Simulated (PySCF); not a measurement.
**Excited-state calculation, with input and output: C6H12O**

The run: excited-state calculation of C6H12O. Method and program: TDDFT HSE06/def2-SVPD, vertical, gas phase, core orbitals frozen in the response (PySCF 2.14.0).

The geometry comes from this level: GFN2-xTB. It belongs to a series of runs on one base structure; here: HSE06/def2-SVPD; 12 states.

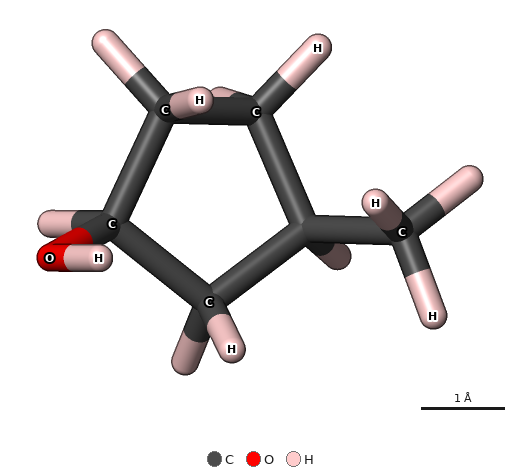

**Figure 1.** The structure as given in the input (stick view, seen at a tilt). Bond lengths as drawn: C–C 1.52 to 1.54 Å, C–H 1.09 Å, C–O 1.40 Å and H–O 0.96 Å.

Input file
```
{"job": {"kind": "uv", "xc": "HSE06", "basis": "def2-SVPD", "nstates": 12, "ntriplets": 0, "tda": false}, "charge": 0, "multiplicity": 1}
C      1.979055    -0.001504     0.425878
C      0.895440     0.047333    -0.649157
C      0.024854     1.307448    -0.517070
C     -1.117689     0.883686     0.396230
C     -1.455185    -0.530113    -0.095776
O     -2.155773    -1.313075     0.835948
C     -0.093034    -1.127260    -0.513758
H      1.541261     0.045175     1.420294
H      2.552253    -0.922664     0.345004
H      2.664869     0.835709     0.315172
H      1.385789     0.026476    -1.625996
H     -0.374589     1.587565    -1.493092
H      0.585586     2.152780    -0.121151
H     -1.975008     1.552382     0.349073
H     -0.779208     0.835391     1.434018
H     -2.124133    -0.470081    -0.959334
H     -1.621679    -1.387647     1.636016
H      0.243847    -1.826704     0.253807
H     -0.186458    -1.685646    -1.443568
```

The first line tells a small driver script what to run in PySCF; the rest is the geometry in Å.

Hardware: 1 CPU thread, shared host.

Launch command:
```bash
OMP_NUM_THREADS=1 python <driver script> task.json out
```

Output
```
coarse grid: 15048 points
cycle   1  E = -310.3839942226  dE =  6.913e-01  |g| = 6.725e-01  |ddm| = 6.922e+00
cycle   2  E = -310.2843363772  dE =  9.966e-02  |g| = 9.825e-01  |ddm| = 2.273e+00
cycle   3  E = -310.4839396818  dE = -1.996e-01  |g| = 9.935e-02  |ddm| = 1.270e+00
cycle   4  E = -310.4856413187  dE = -1.702e-03  |g| = 4.170e-02  |ddm| = 1.859e-01
cycle   5  E = -310.4860388355  dE = -3.975e-04  |g| = 9.525e-03  |ddm| = 9.358e-02
cycle   6  E = -310.4860585457  dE = -1.971e-05  |g| = 2.606e-03  |ddm| = 3.117e-02
cycle   7  E = -310.4860601610  dE = -1.615e-06  |g| = 4.311e-04  |ddm| = 5.099e-03
final grid: 142920 points
cycle   8  E = -310.5418511820  dE = -7.653e-05  |g| = 6.601e-03  |ddm| = 2.961e-01
cycle   9  E = -310.5418425978  dE =  8.584e-06  |g| = 8.743e-03  |ddm| = 2.953e-02
cycle  10  E = -310.5418627368  dE = -2.014e-05  |g| = 6.613e-04  |ddm| = 1.523e-02
cycle  11  E = -310.5418628507  dE = -1.139e-07  |g| = 3.024e-04  |ddm| = 2.035e-03
cycle  12  E = -310.5418628316  dE =  1.905e-08  |g| = 8.001e-05  |ddm| = 4.458e-04
cycle  13  E = -310.5418628685  dE = -3.687e-08  |g| = 1.849e-05  |ddm| = 1.975e-04
cycle  14  E = -310.5418628330  dE =  3.553e-08  |g| = 3.408e-06  |ddm| = 3.730e-05
cycle  15  E = -310.5418628330  dE = -3.411e-12  |g| = 7.316e-07  |ddm| = 9.811e-06
```

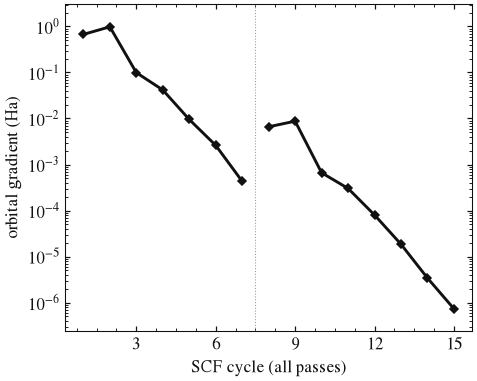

**Figure 2.** Convergence of the self-consistent field: orbital gradient against the SCF cycle. The dotted line marks the change from a coarse to the final integration grid. The first 7 cycles use a coarse grid, the final grid takes over at cycle 8, and the field converges after 15 cycles in all.

```
converged SCF energy = -310.5418628330

Static polarisability (au): isotropic 73.521, principal 68.665 73.333 78.566

Singlet excitations
state   eV       nm        f      main configurations
  1   6.8008    182.3   0.01297   H->L 0.82, H->L+1 0.12
  2   7.3138    169.5   0.00043   H->L+1 0.85, H->L 0.12
  3   7.6604    161.9   0.00424   H->L+2 0.91
  4   8.0693    153.6   0.00372   H->L+3 0.73, H-1->L 0.23
  5   8.0872    153.3   0.01116   H-1->L 0.72, H->L+3 0.23
  6   8.4254    147.2   0.00611   H-2->L 0.83, H-1->L+1 0.12
  7   8.4640    146.5   0.02327   H-1->L+1 0.81, H-2->L 0.11
  8   8.5233    145.5   0.00428   H->L+4 0.77, H->L+5 0.14
  9   8.5445    145.1   0.01313   H-3->L 0.90
 10   8.5732    144.6   0.01529   H->L+5 0.78, H->L+4 0.13
 11   8.7528    141.7   0.01469   H-1->L+2 0.77
 12   8.7652    141.5   0.01221   H-2->L+1 0.74, H->L+6 0.12
```

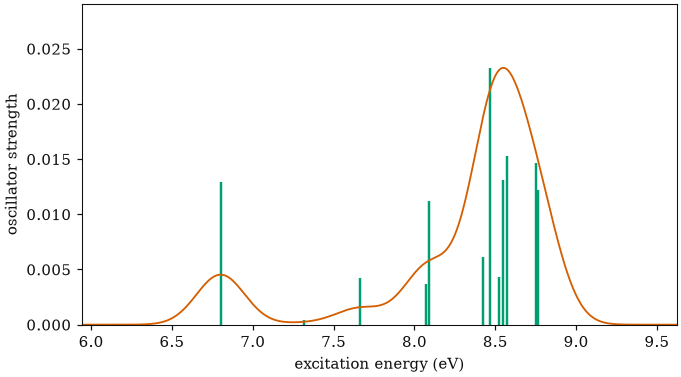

**Figure 3.** Computed excitations as sticks (degenerate states added up, dark ones marked on the axis), with a Gaussian envelope of 0.35 eV full width at half maximum, scaled to the tallest. Of the 12 states the lowest lies at 6.80 eV (f = 0.013); the strongest line is at 8.46 eV, or 146 nm (f = 0.023).

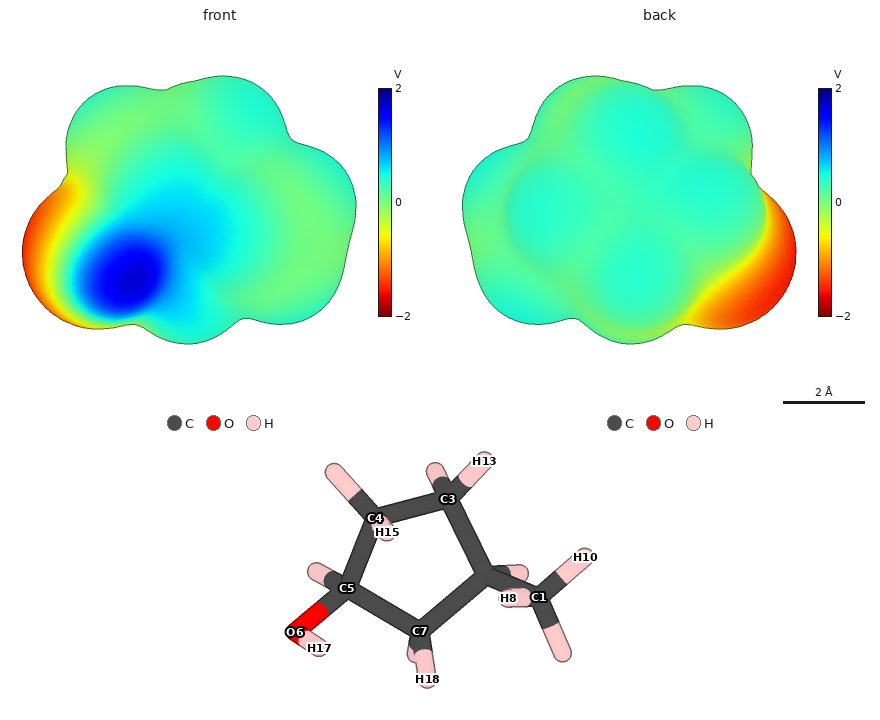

**Figure 4.** The electrostatic potential painted on the density surface at 0.001 e/bohr³, seen face on and from behind; the colour scale runs from red (negative) to blue (positive). The bare structure is drawn below in the same view. A positive charge is drawn to the negative regions and a negative charge to the positive ones. Its dipole moment is 1.81 D.

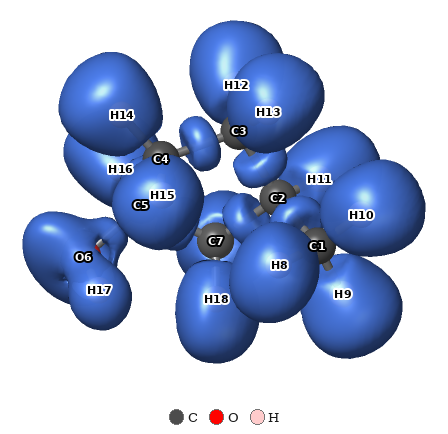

**Figure 5.** Isosurface of the ELF at 0.75 (blue), seen at a tilt. Only the valence region is drawn (cores and ρ < 0.01 e/Å³ removed). Values along the shortest contacts: C–O (1.40 Å): the ELF peaks at about 0.90 between the atoms, which marks a polar covalent bond. C–C (1.52 Å): the ELF peaks at about 0.95 between the atoms, which marks localised, shared-pair bonding.

Summary

```csv
quantity,value
outcome,converged
total energy,−310.541863 hartree
HOMO,−7.18 eV
LUMO,0.22 eV
dipole moment,1.81 D
mean polarisability,73.52 a.u.
lowest excitation,6.80 eV
wall time,89 s
peak memory,1.1 GiB
```

Remarks

Settings chosen away from the usual ones: HSE06/def2-SVPD; 12 states.

Hardware used: one thread of Arm Neoverse V1. The machine was shared with other jobs.
